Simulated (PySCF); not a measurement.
# C$_{10}$H$_{18}$OSi (Si(vinyl)3(OtBu)): what the fields show

The calculation's input:

```
{"job": {"kind": "nmr", "xc": "PBE0", "basis": "pcSseg-1"}, "charge": 0, "multiplicity": 1}
Si     0.152857     0.528132     0.697494
C      0.162060     0.101368     2.515582
C      0.694421     0.865273     3.477005
H     -0.307177    -0.849012     2.802094
H      1.176630     1.824439     3.253279
H      0.676333     0.573731     4.533495
C      1.892446     0.802224     0.050215
C      3.006374     0.547778     0.747369
H      2.013011     1.224701    -0.957922
H      2.965594     0.135639     1.761924
H      4.006522     0.739613     0.341203
C     -0.819409     2.098097     0.381280
C     -1.518198     2.749221     1.318643
H     -0.817316     2.518307    -0.634270
H     -1.562090     2.390555     2.353283
H     -2.075188     3.667595     1.099848
O     -0.590639    -0.790261    -0.005227
C     -0.664164    -1.270831    -1.337845
C      0.601970    -2.068012    -1.642649
C     -1.889712    -2.176517    -1.386569
C     -0.825689    -0.117482    -2.325843
H      0.558032    -2.514351    -2.647883
H      1.491594    -1.422957    -1.587846
H      0.722316    -2.875355    -0.905569
H     -1.788537    -2.981616    -0.644150
H     -2.011126    -2.629385    -2.381979
H     -2.795189    -1.600822    -1.144771
H      0.054203     0.545384    -2.312670
H     -1.715756     0.479870    -2.078199
H     -0.937703    -0.496405    -3.352601
```

Command:

```sh
OMP_NUM_THREADS=2 python probes_run.py task.json out
```

Geometry: PBE0-D3(BJ)/def2-SVP.

Method: PBE0/pcSseg-1, SCF density, gas phase, non-relativistic in PySCF.

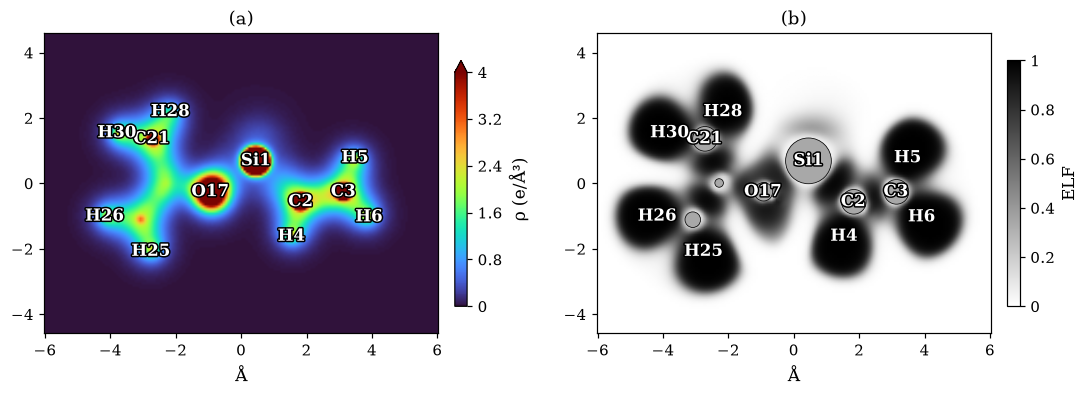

Figure 1. (a) electron density; (b) electron localisation function on the plane of atoms C2, C3 and H6. Grey discs cover the atomic cores in the ELF map.

What does the map show?

Answer.
- The section cuts through Si, C, H and O sites.
- C–C (1.34 Å): the density is about 2.2 e/Å³ at the midpoint; the ELF peaks at about 0.90 between the atoms; a multiple bond.
- Si–O (1.67 Å): ρ at the midpoint is about 1 e/Å³; the ELF peaks at about 0.85 between the atoms; a polar covalent bond.
- C–Si (1.87 Å): ρ is about 0.98 e/Å³ halfway; the ELF peaks at about 1 between the atoms: localised, covalent bonding.
- C–H (1.10 Å): ρ at the midpoint is about 1.9 e/Å³; the ELF climbs to about 1 towards the hydrogen, as it does in any bond to H; a covalent bond by its length.
- The ELF also peaks beside O17, away from the bonds: lone-pair regions.

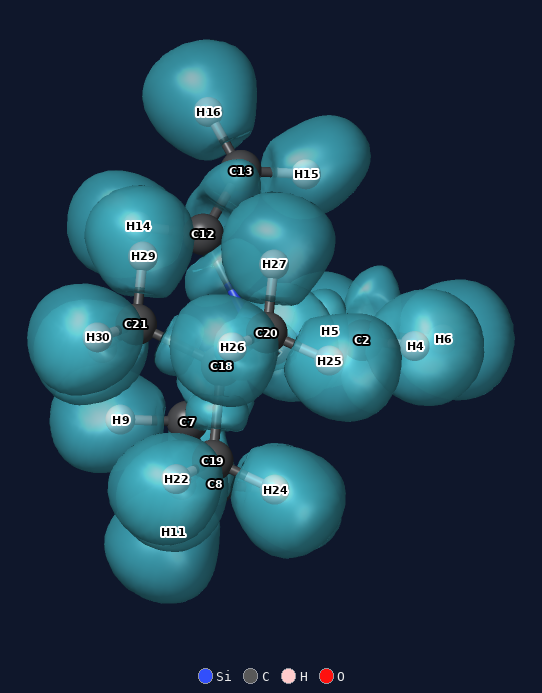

Figure 2. Isosurface of the ELF at 0.75 (cyan), seen at an oblique angle. Only the valence region is drawn (cores and ρ < 0.01 e/Å³ removed).

Where are the electrons localised?

Answer. At this value the surface marks out six regions between bonded C–C atoms (shared pairs), three regions between bonded C–Si atoms (shared pairs), 18 regions around hydrogen nuclei and one region on O in which the atom's valence shell and bonds are merged. Profiles from the grid: C–O (1.42 Å): the ELF peaks at about 0.90 between the atoms: a shared but strongly polarised pair.

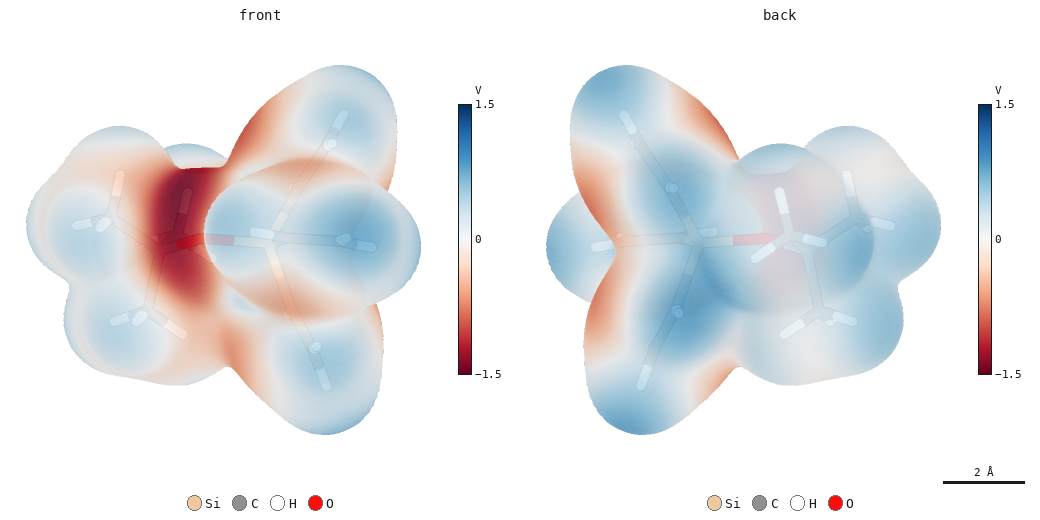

Figure 3. The electrostatic potential painted on the density surface at 0.002 e/bohr³, seen from the front and from behind; red is negative and blue positive.

Which sites attract a positive test charge, and which a negative one?

Answer. A positive charge is drawn to the negative regions and a negative charge to the positive ones. The most negative region (about −1.4 V, or −32 kcal/mol for a unit charge) lies over O17, the most positive (about +0.8 V, or +18 kcal/mol for a unit charge) over H9 and H28. O17 is a likely acceptor of a hydrogen bond.

What dipole moment does the calculation give?

Answer. Its dipole moment is 0.88 D.

The PBE0/pcSseg-1 NMR shielding run behind this (30 atoms in its input) needed 59 s of wall time on 2 threads of Intel Xeon 6975P-C, with a peak memory of 2.4 GiB. The host was shared with other jobs.
